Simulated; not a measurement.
# Relaxation around Si on the N site in GaN

Si on the N site in GaN, a crystal with space group F4̄3m: charge state +1, in a supercell of 54 atoms whose total spin moment was set to 2 μB. The atoms were relaxed with r²SCAN.

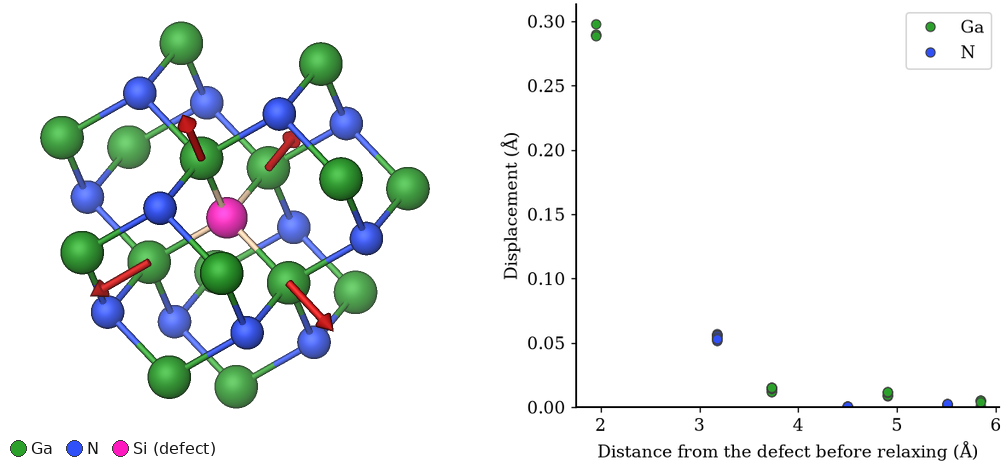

Left: the surroundings of the defect before relaxing, with arrows 5 times as long as the displacements. Right: how far each other atom moves.

The nearest neighbours of the Si atom are four Ga. Their distance from it grows from 1.95 to 2.24 Å on average. The largest displacement of another atom is 0.30 Å; beyond 4.8 Å, half the shortest distance between a defect and its periodic image, no atom moves by more than 0.02 Å.

The run (relaxation of atoms, r2SCAN, spin-polarised, Ga27SiN26, 54 atoms, charge +1, k-mesh 2×2×2, cutoff 500 eV) took 15 min on 4 threads of Intel Xeon Platinum 8259CL at 2.50GHz (Skylake/Cascade Lake), shared host.
